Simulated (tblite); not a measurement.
## Geometry relaxation of C6H13PSi2

C6H13PSi2, SMILES Cc1c([SiH3])[pH]c([SiH3])c1C, computed with GFN2-xTB geometry optimisation, gas phase (tblite 0.8.0).

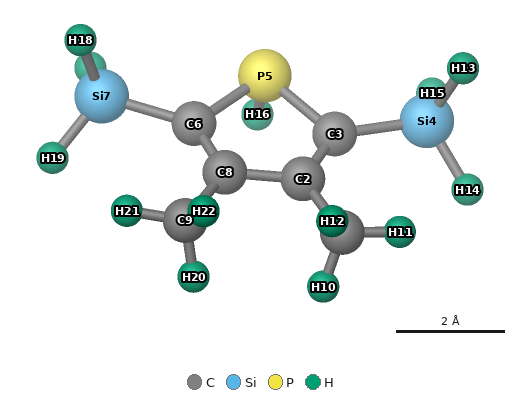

**Figure 1.** The structure as given in the input (ball-and-stick view, seen at a tilt; atoms are numbered from 1 in the order of the input).

## Input
```
{"job": {"kind": "relax", "xc": "GFN2-xTB", "basis": "xTB"}, "charge": 0, "multiplicity": 1}
C      1.346100    -1.877700    -0.161400
C      0.695900    -0.518800     0.001900
C      1.368800     0.638500     0.178900
Si     3.130600     1.056200     0.239300
P      0.146600     2.060300     0.378800
C     -1.260000     0.833100     0.152000
Si    -2.948800     1.497500     0.195400
C     -0.764400    -0.410700     0.004200
C     -1.589900    -1.663100    -0.182900
H      1.058100    -2.311300    -1.122500
H      2.426700    -1.842400    -0.127800
H      1.014300    -2.558800     0.637300
H      3.643800     0.901900     1.642500
H      3.916100     0.137000    -0.632500
H      3.390700     2.447300    -0.207600
H      0.191900     2.558300    -0.942600
H     -2.998100     2.911000    -0.256200
H     -3.506900     1.418100     1.574900
H     -3.840600     0.709900    -0.687000
H     -1.365400    -2.130200    -1.140300
H     -2.674000    -1.460300    -0.162800
H     -1.391800    -2.376400     0.617600
```

The first line tells a small driver script what to run in tblite; the rest is the geometry in Å.

Run as:
```bash
OMP_NUM_THREADS=1 python <driver script> task.json out
```

## Output
```
step      E/eV     max force
  0    -691.38933    2.279
  1    -691.58406    0.779
  2    -691.61492    0.415
  3    -691.62882    0.419
  4    -691.64829    0.296
  5    -691.65680    0.210
  6    -691.65999    0.128
  7    -691.66236    0.134
  8    -691.66408    0.099
  9    -691.66530    0.081
 10    -691.66634    0.076
 11    -691.66730    0.084
 12    -691.66807    0.065
 13    -691.66865    0.060
 14    -691.66917    0.063
 15    -691.66976    0.078
 16    -691.67036    0.058
 17    -691.67085    0.050
 18    -691.67121    0.038
 19    -691.67153    0.051
 20    -691.67188    0.051
 21    -691.67222    0.034
 22    -691.67247    0.028
 23    -691.67265    0.026
 24    -691.67282    0.030
 25    -691.67301    0.030
 26    -691.67323    0.035
 27    -691.67344    0.030
 28    -691.67363    0.027
 29    -691.67382    0.030
 30    -691.67401    0.034
 31    -691.67419    0.033
 32    -691.67436    0.028
 33    -691.67452    0.027
 34    -691.67470    0.041
 35    -691.67495    0.047
 36    -691.67525    0.041
 37    -691.67559    0.049
 38    -691.67590    0.041
 39    -691.67619    0.036
 40    -691.67653    0.042
 41    -691.67706    0.057
 42    -691.67781    0.089
 43    -691.67854    0.083
 44    -691.67893    0.044
 45    -691.67915    0.030
 46    -691.67932    0.030
 47    -691.67957    0.044
 48    -691.67995    0.050
 49    -691.68045    0.048
 50    -691.68098    0.050
 51    -691.68150    0.051
 52    -691.68200    0.062
 53    -691.68248    0.062
 54    -691.68288    0.040
 55    -691.68319    0.041
 56    -691.68344    0.048
 57    -691.68380    0.049
 58    -691.68444    0.044
 59    -691.68564    0.067
 60    -691.68687    0.104
 61    -691.68828    0.137
 62    -691.68949    0.102
 63    -691.68972    0.113
 64    -691.69078    0.044
 65    -691.69104    0.034
 66    -691.69138    0.036
 67    -691.69153    0.044
 68    -691.69174    0.039
 69    -691.69189    0.025
 70    -691.69206    0.024
 71    -691.69221    0.031
 72    -691.69236    0.030
 73    -691.69251    0.022
 74    -691.69266    0.025
 75    -691.69279    0.024
 76    -691.69294    0.027
 77    -691.69313    0.031
 78    -691.69339    0.035
 79    -691.69365    0.038
 80    -691.69382    0.025
 81    -691.69390    0.013
 82    -691.69393    0.015
 83    -691.69395    0.011
 84    -691.69396    0.012
 85    -691.69398    0.013
 86    -691.69401    0.014
 87    -691.69404    0.014
 88    -691.69407    0.012
 89    -691.69409    0.009
```

## Trajectory as extended XYZ (Å, eV, eV/Å), 10 of the 90 frames kept, from step=0 to step=89
```
22
Properties=species:S:1:pos:R:3:forces:R:3 step=0 energy=-691.38933
C     1.3461   -1.8777   -0.1614   -0.4460   0.1130   0.1690
C     0.6959   -0.5188    0.0019    0.1480  -0.5010   0.1530
C     1.3688    0.6385    0.1789   -2.1510   0.6550  -0.3700
Si    3.1306    1.0562    0.2393    2.1420   0.1520   0.2810
P     0.1466    2.0603    0.3788   -0.0620  -1.3400   0.1560
C    -1.2600    0.8331    0.1520    2.0160   0.4390  -0.2210
Si   -2.9488    1.4975    0.1954   -1.9000   0.5210   0.1590
C    -0.7644   -0.4107    0.0042   -0.0070  -0.6290  -0.1360
C    -1.5899   -1.6631   -0.1829   -0.4490   0.3970   0.1750
H     1.0581   -2.3113   -1.1225   -0.0540   0.0290   0.1240
H     2.4267   -1.8424   -0.1278    0.1260   0.2670   0.0440
H     1.0143   -2.5588    0.6373    0.0180   0.2330  -0.2680
H     3.6438    0.9019    1.6425   -0.2040   0.0700  -0.4720
H     3.9161    0.1370   -0.6325   -0.1940   0.2270   0.1780
H     3.3907    2.4473   -0.2076   -0.1590  -0.2990   0.0890
H     0.1919    2.5583   -0.9426   -0.0110  -0.3020   0.0900
H    -2.9981    2.9110   -0.2562    0.1190  -0.3200   0.1010
H    -3.5069    1.4181    1.5749    0.1840   0.0330  -0.3070
H    -3.8406    0.7099   -0.6870    0.1420   0.1110   0.0880
H    -1.3654   -2.1302   -1.1403    0.1180  -0.0120   0.0450
H    -2.6740   -1.4603   -0.1628    0.4990   0.1420   0.0000
H    -1.3918   -2.3764    0.6176    0.1250   0.0140  -0.0780
22
Properties=species:S:1:pos:R:3:forces:R:3 step=10 energy=-691.66634
C     1.3387   -1.8644   -0.1534    0.0020   0.0390  -0.0120
C     0.6899   -0.5288    0.0048    0.0170   0.0390   0.0530
C     1.3395    0.6562    0.1256    0.0700  -0.0020   0.0280
Si    3.1763    1.0393    0.2374    0.0020  -0.0090  -0.0130
P     0.1431    1.9915    0.4078   -0.0010  -0.0170  -0.0220
C    -1.2315    0.8452    0.1074   -0.0660   0.0090   0.0360
Si   -2.9953    1.4894    0.1892    0.0050  -0.0120  -0.0130
C    -0.7598   -0.4219   -0.0026   -0.0030   0.0210  -0.0140
C    -1.5942   -1.6479   -0.1753   -0.0030   0.0330  -0.0030
H     1.0494   -2.2991   -1.1103    0.0340  -0.0430  -0.0020
H     2.4204   -1.7802   -0.1158    0.0110   0.0060   0.0060
H     1.0102   -2.5436    0.6342    0.0260   0.0280  -0.0100
H     3.6354    0.9000    1.6258   -0.0210  -0.0270  -0.0490
H     3.9316    0.1358   -0.6376    0.0080   0.0150   0.0120
H     3.3772    2.4259   -0.1992   -0.0100  -0.0490   0.0030
H     0.1899    2.5046   -0.8940    0.0020   0.0250   0.0230
H    -2.9858    2.8896   -0.2467    0.0030  -0.0340  -0.0010
H    -3.4955    1.4163    1.5675    0.0140  -0.0300  -0.0310
H    -3.8581    0.7056   -0.7005   -0.0120   0.0090   0.0020
H    -1.3579   -2.1229   -1.1280   -0.0350  -0.0220   0.0070
H    -2.6519   -1.4048   -0.1540   -0.0220   0.0030   0.0040
H    -1.3820   -2.3663    0.6169   -0.0210   0.0170  -0.0040
22
Properties=species:S:1:pos:R:3:forces:R:3 step=20 energy=-691.67188
C     1.3524   -1.8540   -0.1516   -0.0180   0.0170   0.0020
C     0.6900   -0.5234    0.0039    0.0040  -0.0260   0.0060
C     1.3396    0.6608    0.1302    0.0400  -0.0290  -0.0120
Si    3.1800    1.0260    0.2284   -0.0060   0.0080  -0.0190
P     0.1420    1.9922    0.4215    0.0030   0.0120  -0.0030
C    -1.2321    0.8495    0.1096   -0.0350  -0.0350  -0.0060
Si   -3.0005    1.4778    0.1798   -0.0100   0.0010  -0.0090
C    -0.7608   -0.4173   -0.0062    0.0120  -0.0150  -0.0170
C    -1.6067   -1.6374   -0.1737    0.0110   0.0130   0.0040
H     1.0743   -2.3063   -1.1044    0.0010   0.0060   0.0120
H     2.4341   -1.7577   -0.1122   -0.0270   0.0040   0.0120
H     1.0299   -2.5286    0.6423    0.0270   0.0090  -0.0080
H     3.6335    0.8670    1.6137    0.0100  -0.0090  -0.0010
H     3.9489    0.1330   -0.6463   -0.0300   0.0100   0.0030
H     3.3752    2.4116   -0.2075    0.0120  -0.0140   0.0120
H     0.1911    2.5214   -0.8722    0.0020   0.0290   0.0010
H    -2.9856    2.8770   -0.2540   -0.0150  -0.0010   0.0080
H    -3.4953    1.3844    1.5574   -0.0100  -0.0070  -0.0090
H    -3.8743    0.7056   -0.7113    0.0280   0.0070   0.0050
H    -1.3837   -2.1274   -1.1221    0.0060   0.0090   0.0080
H    -2.6631   -1.3847   -0.1508    0.0130   0.0050   0.0110
H    -1.3991   -2.3501    0.6247   -0.0190   0.0040   0.0010
22
Properties=species:S:1:pos:R:3:forces:R:3 step=30 energy=-691.67401
C     1.3589   -1.8515   -0.1463   -0.0100   0.0150   0.0070
C     0.6901   -0.5238    0.0045    0.0020  -0.0050  -0.0070
C     1.3401    0.6621    0.1222   -0.0020  -0.0090   0.0020
Si    3.1810    1.0207    0.2229    0.0040  -0.0030  -0.0110
P     0.1420    1.9907    0.4222    0.0020   0.0040   0.0210
C    -1.2321    0.8508    0.1018    0.0010  -0.0150   0.0030
Si   -3.0025    1.4730    0.1739   -0.0150  -0.0010  -0.0070
C    -0.7602   -0.4173   -0.0064    0.0110  -0.0070  -0.0150
C    -1.6120   -1.6340   -0.1685    0.0060   0.0120   0.0080
H     1.0828   -2.3115   -1.0963    0.0070   0.0180   0.0240
H     2.4393   -1.7411   -0.1075   -0.0220  -0.0250  -0.0080
H     1.0485   -2.5268    0.6519    0.0010   0.0210  -0.0070
H     3.6440    0.8414    1.6027    0.0020  -0.0080  -0.0010
H     3.9323    0.1288   -0.6661   -0.0020   0.0020  -0.0130
H     3.3909    2.4073   -0.1988    0.0020   0.0040   0.0080
H     0.1933    2.5562   -0.8562    0.0000  -0.0100  -0.0060
H    -3.0027    2.8761   -0.2454    0.0000   0.0040   0.0070
H    -3.5099    1.3609    1.5453   -0.0010  -0.0070  -0.0030
H    -3.8618    0.7015   -0.7300    0.0060   0.0010  -0.0120
H    -1.3918   -2.1311   -1.1143    0.0000   0.0180   0.0210
H    -2.6650   -1.3676   -0.1463    0.0050  -0.0250  -0.0080
H    -1.4157   -2.3455    0.6340    0.0050   0.0160  -0.0020
22
Properties=species:S:1:pos:R:3:forces:R:3 step=40 energy=-691.67653
C     1.3586   -1.8440   -0.1363   -0.0190   0.0150   0.0140
C     0.6911   -0.5145    0.0057   -0.0090   0.0080  -0.0060
C     1.3414    0.6715    0.1215   -0.0250   0.0010   0.0140
Si    3.1866    1.0112    0.2060   -0.0120  -0.0030   0.0160
P     0.1416    1.9964    0.4354    0.0030  -0.0160  -0.0070
C    -1.2329    0.8597    0.1013    0.0270  -0.0060   0.0140
Si   -3.0102    1.4641    0.1579    0.0150   0.0000   0.0100
C    -0.7598   -0.4083   -0.0054    0.0130  -0.0040  -0.0100
C    -1.6106   -1.6270   -0.1590    0.0160   0.0090   0.0140
H     1.0732   -2.3134   -1.0789    0.0070  -0.0020   0.0400
H     2.4404   -1.7431   -0.1051   -0.0370   0.0130  -0.0150
H     1.0514   -2.5027    0.6766   -0.0080  -0.0160  -0.0260
H     3.6639    0.7888    1.5746    0.0130  -0.0230  -0.0010
H     3.9023    0.1308   -0.7231    0.0120   0.0150  -0.0070
H     3.4170    2.4070   -0.1687   -0.0080   0.0130  -0.0130
H     0.1950    2.5786   -0.8343   -0.0010   0.0020  -0.0210
H    -3.0262    2.8792   -0.2156    0.0070   0.0100  -0.0110
H    -3.5372    1.3120    1.5175   -0.0180  -0.0210   0.0020
H    -3.8318    0.7001   -0.7863   -0.0100   0.0140  -0.0070
H    -1.3823   -2.1345   -1.0975   -0.0050   0.0010   0.0380
H    -2.6665   -1.3700   -0.1447    0.0300   0.0090  -0.0150
H    -1.4154   -2.3224    0.6578    0.0080  -0.0170  -0.0240
22
Properties=species:S:1:pos:R:3:forces:R:3 step=49 energy=-691.68045
C     1.3462   -1.8349   -0.1158    0.0340   0.0080  -0.0060
C     0.6915   -0.4995    0.0179   -0.0150  -0.0260   0.0180
C     1.3437    0.6864    0.1288   -0.0260  -0.0360  -0.0060
Si    3.1941    1.0008    0.1894    0.0020  -0.0030  -0.0050
P     0.1416    2.0097    0.4404    0.0180   0.0030   0.0190
C    -1.2318    0.8725    0.1083   -0.0010  -0.0060   0.0080
Si   -3.0168    1.4550    0.1413   -0.0330   0.0060  -0.0050
C    -0.7564   -0.3951    0.0090   -0.0140  -0.0060  -0.0380
C    -1.5988   -1.6189   -0.1399   -0.0160  -0.0030   0.0030
H     1.0499   -2.3163   -1.0489   -0.0190   0.0100   0.0360
H     2.4272   -1.7357   -0.1062    0.0310  -0.0090   0.0220
H     1.0469   -2.4838    0.7090    0.0140   0.0160  -0.0430
H     3.7086    0.6889    1.5274    0.0030   0.0020  -0.0100
H     3.8734    0.1627   -0.8052    0.0030   0.0090  -0.0030
H     3.4323    2.4089   -0.1301   -0.0050   0.0150   0.0160
H     0.1948    2.5970   -0.8263   -0.0010  -0.0030  -0.0340
H    -3.0419    2.8850   -0.1765    0.0100  -0.0180   0.0220
H    -3.5955    1.2202    1.4703    0.0100   0.0070  -0.0320
H    -3.7967    0.7261   -0.8675    0.0120   0.0220   0.0120
H    -1.3593   -2.1407   -1.0672    0.0130   0.0160   0.0190
H    -2.6549   -1.3655   -0.1462   -0.0050   0.0050   0.0160
H    -1.4086   -2.3035    0.6871   -0.0160  -0.0080  -0.0100
22
Properties=species:S:1:pos:R:3:forces:R:3 step=59 energy=-691.68564
C     1.3505   -1.8284   -0.0844    0.0140   0.0090  -0.0080
C     0.6936   -0.4939    0.0441   -0.0520  -0.0130   0.0410
C     1.3441    0.6943    0.1353   -0.0260  -0.0460   0.0000
Si    3.1969    0.9923    0.1594    0.0250  -0.0030   0.0350
P     0.1439    2.0251    0.4297    0.0050  -0.0410  -0.0310
C    -1.2296    0.8795    0.1165   -0.0230   0.0120   0.0150
Si   -3.0213    1.4473    0.1120   -0.0190   0.0030   0.0260
C    -0.7544   -0.3895    0.0366   -0.0430   0.0110  -0.0360
C    -1.6026   -1.6101   -0.1092    0.0140  -0.0160   0.0010
H     1.0315   -2.3140   -1.0070    0.0290  -0.0190   0.0080
H     2.4315   -1.7273   -0.0933    0.0230  -0.0050  -0.0050
H     1.0694   -2.4754    0.7476   -0.0120   0.0320  -0.0140
H     3.7704    0.5650    1.4394   -0.0100  -0.0070   0.0210
H     3.8399    0.2362   -0.9198   -0.0040   0.0030  -0.0380
H     3.4275    2.4212   -0.0361    0.0100   0.0590  -0.0080
H     0.1940    2.5848   -0.8518   -0.0010  -0.0100   0.0000
H    -3.0417    2.8980   -0.0833    0.0080  -0.0060   0.0010
H    -3.6727    1.1063    1.3832    0.0280   0.0010  -0.0160
H    -3.7506    0.7933   -0.9825    0.0290   0.0230  -0.0010
H    -1.3413   -2.1391   -1.0262   -0.0390  -0.0010  -0.0040
H    -2.6592   -1.3551   -0.1351    0.0450   0.0110  -0.0020
H    -1.4300   -2.2913    0.7241    0.0000   0.0040   0.0160
22
Properties=species:S:1:pos:R:3:forces:R:3 step=69 energy=-691.69189
C     1.3630   -1.8275   -0.0503   -0.0060  -0.0060  -0.0010
C     0.6899   -0.5007    0.0678    0.0040   0.0090  -0.0070
C     1.3419    0.6867    0.1462    0.0010   0.0160  -0.0190
Si    3.1940    0.9986    0.1343    0.0060  -0.0090   0.0070
P     0.1460    2.0263    0.4044   -0.0140   0.0140  -0.0110
C    -1.2300    0.8761    0.1255   -0.0010   0.0070  -0.0070
Si   -3.0179    1.4523    0.0875    0.0050  -0.0110   0.0050
C    -0.7581   -0.3945    0.0572    0.0040   0.0110  -0.0210
C    -1.6152   -1.6097   -0.0754    0.0060   0.0060   0.0000
H     1.0480   -2.3338   -0.9623   -0.0070  -0.0120  -0.0090
H     2.4430   -1.7094   -0.0718   -0.0010  -0.0100   0.0190
H     1.0942   -2.4624    0.7938    0.0050  -0.0140   0.0070
H     3.8189    0.4332    1.3349   -0.0050  -0.0030   0.0060
H     3.7782    0.3687   -1.0559    0.0070   0.0070  -0.0060
H     3.4190    2.4436    0.0881   -0.0090   0.0030   0.0020
H     0.1928    2.5300   -0.9007    0.0020   0.0100   0.0130
H    -3.0316    2.9145    0.0405    0.0080   0.0030   0.0050
H    -3.7358    0.9816    1.2772    0.0060  -0.0010  -0.0010
H    -3.6656    0.9133   -1.1146   -0.0090   0.0080  -0.0020
H    -1.3626   -2.1552   -0.9848    0.0030  -0.0080   0.0080
H    -2.6658   -1.3345   -0.1139    0.0000  -0.0150   0.0180
H    -1.4567   -2.2777    0.7715   -0.0030  -0.0050  -0.0070
22
Properties=species:S:1:pos:R:3:forces:R:3 step=79 energy=-691.69365
C     1.3615   -1.8337   -0.0428    0.0050  -0.0190  -0.0010
C     0.6896   -0.5043    0.0579    0.0130  -0.0090   0.0030
C     1.3413    0.6842    0.1259    0.0020   0.0030  -0.0030
Si    3.1918    1.0037    0.1311   -0.0030  -0.0140   0.0060
P     0.1463    2.0229    0.3847   -0.0280   0.0110  -0.0230
C    -1.2295    0.8734    0.1052   -0.0030  -0.0060  -0.0030
Si   -3.0148    1.4570    0.0814    0.0110  -0.0190   0.0180
C    -0.7585   -0.3982    0.0455    0.0130   0.0030   0.0000
C    -1.6142   -1.6168   -0.0685    0.0000   0.0170   0.0060
H     1.0570   -2.3467   -0.9544   -0.0060  -0.0030  -0.0250
H     2.4421   -1.7215   -0.0489    0.0090   0.0160  -0.0020
H     1.0834   -2.4657    0.8002   -0.0200   0.0030   0.0230
H     3.8100    0.4144    1.3242    0.0020  -0.0030  -0.0090
H     3.7846    0.4116   -1.0742    0.0090  -0.0010   0.0070
H     3.3990    2.4517    0.1249    0.0070   0.0110   0.0010
H     0.1921    2.5399   -0.9154    0.0030  -0.0020   0.0130
H    -3.0087    2.9193    0.0790   -0.0080   0.0190  -0.0050
H    -3.7298    0.9630    1.2640    0.0000  -0.0030  -0.0120
H    -3.6712    0.9568   -1.1328   -0.0030   0.0040   0.0070
H    -1.3743   -2.1685   -0.9777    0.0000   0.0040   0.0100
H    -2.6657   -1.3438   -0.0903   -0.0100  -0.0100  -0.0020
H    -1.4425   -2.2793    0.7804    0.0060  -0.0010  -0.0090
22
Properties=species:S:1:pos:R:3:forces:R:3 step=89 energy=-691.69409
C     1.3600   -1.8343   -0.0394    0.0020  -0.0020   0.0020
C     0.6901   -0.5033    0.0556    0.0010  -0.0030  -0.0020
C     1.3414    0.6859    0.1203   -0.0020  -0.0020  -0.0070
Si    3.1928    1.0037    0.1279   -0.0060  -0.0060   0.0040
P     0.1438    2.0242    0.3753    0.0060   0.0020  -0.0020
C    -1.2303    0.8733    0.0981    0.0010   0.0050   0.0050
Si   -3.0150    1.4572    0.0807   -0.0050  -0.0040   0.0000
C    -0.7581   -0.3981    0.0441    0.0030   0.0050   0.0020
C    -1.6135   -1.6174   -0.0631    0.0050   0.0030  -0.0010
H     1.0584   -2.3502   -0.9512    0.0000   0.0070  -0.0010
H     2.4409   -1.7219   -0.0415    0.0020   0.0000   0.0010
H     1.0748   -2.4603    0.8064    0.0010  -0.0030   0.0020
H     3.8134    0.3969    1.3107   -0.0010  -0.0040   0.0010
H     3.7899    0.4262   -1.0828   -0.0030   0.0040   0.0050
H     3.4009    2.4520    0.1438    0.0050   0.0000  -0.0030
H     0.1936    2.5427   -0.9231   -0.0010  -0.0020  -0.0050
H    -3.0110    2.9203    0.0949   -0.0040   0.0030   0.0030
H    -3.7355    0.9456    1.2518    0.0020  -0.0010   0.0000
H    -3.6699    0.9746   -1.1410   -0.0030  -0.0030  -0.0010
H    -1.3744   -2.1702   -0.9717   -0.0070  -0.0020  -0.0020
H    -2.6664   -1.3484   -0.0820    0.0050  -0.0020  -0.0010
H    -1.4363   -2.2791    0.7851    0.0020   0.0030   0.0000
```

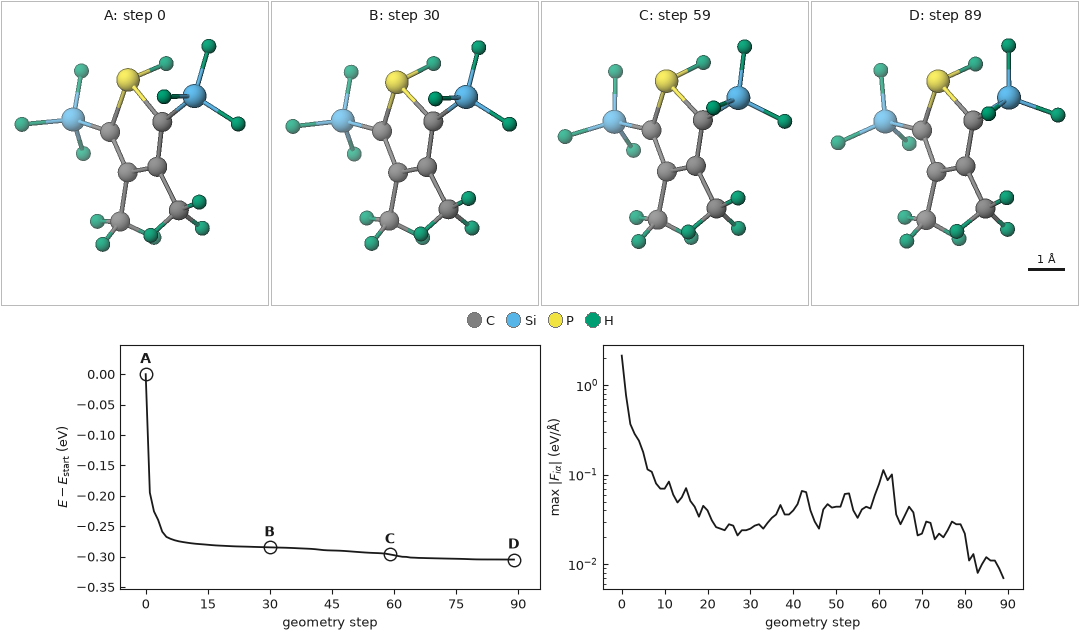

**Figure 2.** Frames of the relaxation (ball-and-stick view, seen at a tilt) above the curves, on which the letters mark them (steps are counted from 0).

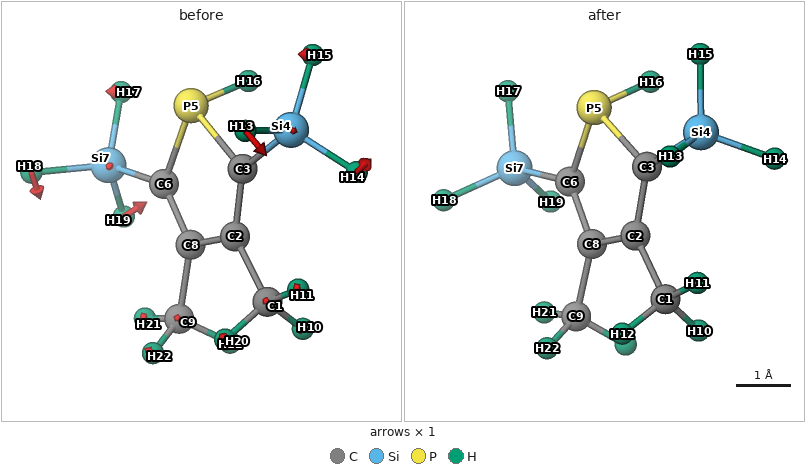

**Figure 3.** Before (left) and after (right) the relaxation, at one scale (ball-and-stick view, seen at a tilt). The red arrows give the displacements, at true length. The atom that moves furthest after the best rigid fit is H13 (0.63 Å). By element the largest moves are H 0.63 Å, Si 0.14 Å, C 0.13 Å, P 0.04 Å. Among the contacts that change: C3–P5 1.886 → 1.814 Å, C3–Si4 1.812 → 1.878 Å, P5–C6 1.880 → 1.814 Å, C6–Si7 1.815 → 1.878 Å. Among the angles that change: C2–C3–Si4 133.4° → 128.4°, Si4–C3–P5 116.9° → 121.7°, C3–Si4–H15 112.1° → 107.9°. The energy falls by 0.305 eV in 89 geometry steps. The largest force component goes from 2.2 to 0.007 eV/Å. (Atoms are counted from 1 in the order of the input.)

## Summary

- outcome: converged
- total energy: −691.6941 eV
- hardware: 1 CPU thread, shared host
- peak memory: 0.18 GiB
